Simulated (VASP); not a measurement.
# Nb(110), layer by layer

A slab of 7 layers with Nb(110) faces, not relaxed. An r²SCAN calculation by VASP (a plane-wave cutoff of 300 eV and 15 × 15 × 1 k-points). The map gives each layer's density of states an atom. Energies come in steps of 0.2 eV.

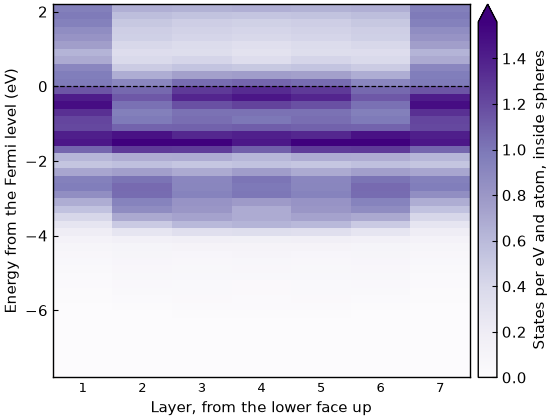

On average between 0 and 1 eV the outermost layers have 0.84 states per eV and atom, the middle layer 0.61. Between −4 and −2 eV the outermost layers have 0.61 states per eV and atom on average, the middle layer 0.75.

Cost of the run (VASP, SCF, bands and DOS, r2SCAN, Nb, 7 atoms, k-mesh 15×15×1, cutoff 300 eV): 11 min of wall time on 2 MPI ranks of AMD EPYC 9R45 (Zen 5), shared host.
